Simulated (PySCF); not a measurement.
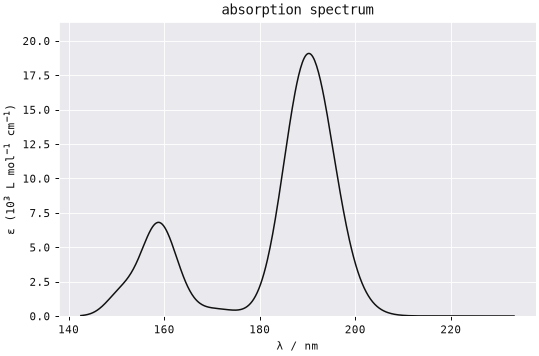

Computed absorption of C₃H₁₀B₂N₂, SMILES NBNBC1CC1. Vertical TDDFT excitations, ωB97X-D/def2-SVPD with PySCF 2.14.0, at a GFN2-xTB geometry (no frequency check), gas phase. Only the first 8 singlet excitations are included; each is broadened by a Gaussian of 1/e half-width 0.25 eV. States within 0.01 eV of each other are merged, with their strengths summed.

Does any vertical transition fall in the visible?

Answer. No singlet lies below 3.1 eV (beyond 400 nm), so at this level no vertical transition falls in the visible.

Which of the computed transitions is the brightest, and what character does the calculation give it?

Answer. S1 at 6.52 eV (190 nm), f = 0.294, mainly HOMO → LUMO (94 %).

Where is the maximum of the broadened curve, and how high is it?

Answer. At about 6.5 eV (190 nm), with ε near 19000 L mol⁻¹ cm⁻¹.

Known limits of this run: the tight-binding geometry is rougher than a DFT one and adds to the error; one conformer of a flexible molecule; core orbitals are frozen in the response.

The TDDFT wB97X-D/def2-SVPD run behind this (17 atoms in its input) took 61 s of wall time on one thread of Arm Neoverse V2, with a peak memory of 0.92 GiB. The host was shared with other jobs.
